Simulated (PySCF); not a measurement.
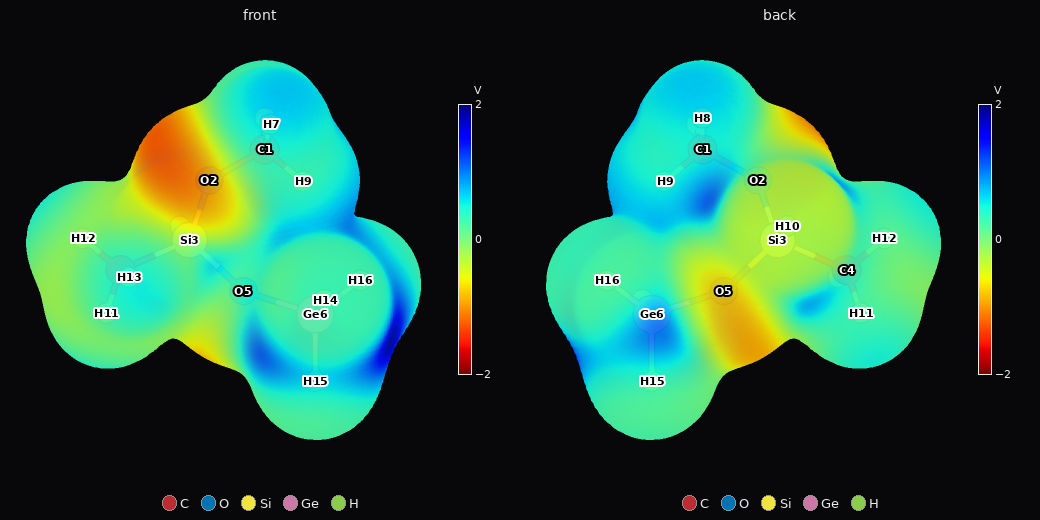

Figure. C2H10GeO2Si. The molecular electrostatic potential painted on the density surface at 0.002 e/bohr³, seen from the front and from behind; the colour scale runs from red (negative) to blue (positive).

Geometry: GFN2-xTB.

All numbers below come from CAM-B3LYP/def2-SVPD, SCF density, gas phase in PySCF.

Input file:

```
{"job": {"kind": "uv", "xc": "CAM-B3LYP", "basis": "def2-SVPD", "nstates": 8, "ntriplets": 3}, "charge": 0, "multiplicity": 1}
C     -1.850744     1.129400     0.675132
O     -1.452660    -0.191494     0.488102
Si    -0.222594    -0.726700    -0.428104
C      0.049504    -2.501411     0.148663
O      1.128147     0.167507    -0.234711
Ge     1.940487     1.471156     0.552313
H     -2.410455     1.191523     1.609649
H     -2.487039     1.459947    -0.149914
H     -0.979705     1.797032     0.733327
H     -0.497638    -0.575032    -1.858271
H      0.924018    -2.921246    -0.335216
H     -0.802403    -3.118181    -0.113614
H      0.193574    -2.571081     1.222781
H      1.600170     1.452161     2.016206
H      3.388932     1.200271     0.292618
H      1.470808     2.745091    -0.095405
```

Launched as:

```sh
OMP_NUM_THREADS=1 python probes_run.py task.json out
```

Q: Describe the electrostatic potential map.

A: The most negative region (about −1.3 V) lies over O2, the most positive (about +1.8 V) over Ge6. O2 is a likely acceptor of a hydrogen bond.

Q: What dipole moment does the calculation give?

A: Its dipole moment is 1.46 D.

Run time: the TDDFT CAM-B3LYP/def2-SVPD run behind this (16 atoms in its input) took 83 s on one thread of Arm Neoverse V2, with a peak memory of 1 GiB. The host was shared with other jobs.
